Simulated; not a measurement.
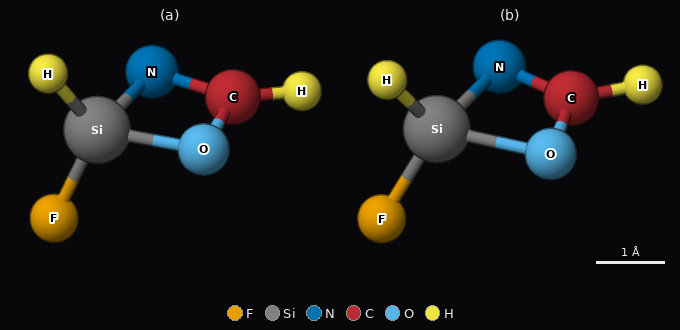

The structure of CH2FNOSi before (left) and after (right) a relaxation, at one scale.

The picture is a ball-and-stick view, seen at a tilt.

The run prepares the start of a later molecular dynamics calculation, from a guessed geometry.

Method: RKS PBE0/STO-3G.

Input file:
```yaml
crystal:
  periodic: [false, false, false]
  atoms:
    - { symbol: F, position_ang: [-1.9882, -0.5041, 0.5464] }
    - { symbol: Si, position_ang: [-0.7117, 0.4034, 0.4205] }
    - { symbol: "N", position_ang: [-0.0229, 0.2565, -1.1317] }
    - { symbol: C, position_ang: [1.0034, -0.471, -0.6118] }
    - { symbol: O, position_ang: [0.6177, -0.5191, 0.6904] }
    - { symbol: H, position_ang: [-0.6782, 1.7757, 1.0143] }
    - { symbol: H, position_ang: [1.8412, -1.0095, -0.9739] }
basis:
  gaussian: { orbitals: STO-3G }
hamiltonian:
  xc: pbe0
relax:
  f_tol: 0.02
  max_steps: 40
```

Command:
```bash
dft run input.yaml --threads 1 --pin off --max-ram 2048MiB --backend cpu --events-out ev --progress --plain --runs-dir out
```

### Describe what moved and what it gained.

Over 7 accepted moves (8 points after the start) the energy falls by 148.4 kJ/mol. The largest force component goes from 7.3 to 0.0082 eV/Å. The line search rejected the trial step at point 4 of the run, counted from 0. The atom that moves furthest after the best rigid fit is F1 (0.21 Å). Largest moves by element: F 0.21 Å, N 0.18 Å, O 0.14 Å, H 0.10 Å, Si 0.04 Å, C 0.03 Å. Near-neighbour distances that change, for instance: Si2–O5 1.640 → 1.788 Å, Si2–N3 1.705 → 1.850 Å, C4–O5 1.359 → 1.411 Å, F1–Si2 1.571 → 1.621 Å. Among the angles between lasting bonds that change: N3–C4–O5 99.8° → 114.5°, F1–Si2–H6 121.1° → 110.1°, N3–C4–H7 137.5° → 126.9°.

Limits of the set-up: STO-3G is a minimal basis, so the numbers are rough.

The PBE0/STO-3G relaxation behind this (7 atoms in its input) needed 17 s on one thread of Arm Neoverse V2, with a peak memory of 0.17 GiB. The host was shared, so the time is rough. The program was a development build.
